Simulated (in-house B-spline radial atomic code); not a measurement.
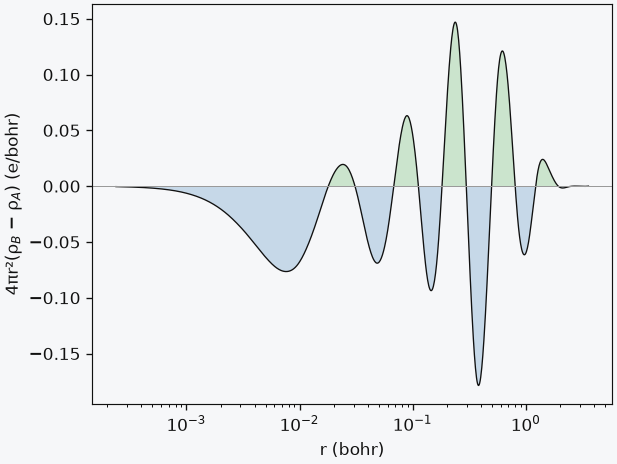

The Po¹¹⁺ ion in [Xe] 4f14 5d5 (high spin) was computed by two methods: LDA (VWN5); PBE. Both runs are non-relativistic, spin-polarised and spherical. Computed with an in-house B-spline radial code.

The plot shows the radial density of run B less that of run A; on the logarithmic r axis, areas aren't charges.

A is PBE and B is LDA (VWN5).

Q: How do the two densities differ?

Answer: B holds 0.045 electrons more than A where the difference is positive (most at r = 0.24 bohr) and as many fewer where it is negative (most at r = 0.38 bohr), out of 73 electrons.

Cost: of two timed runs behind this, the shorter took 0.26 s of wall time and the longer 0.6 s, on one thread (processor not recorded).
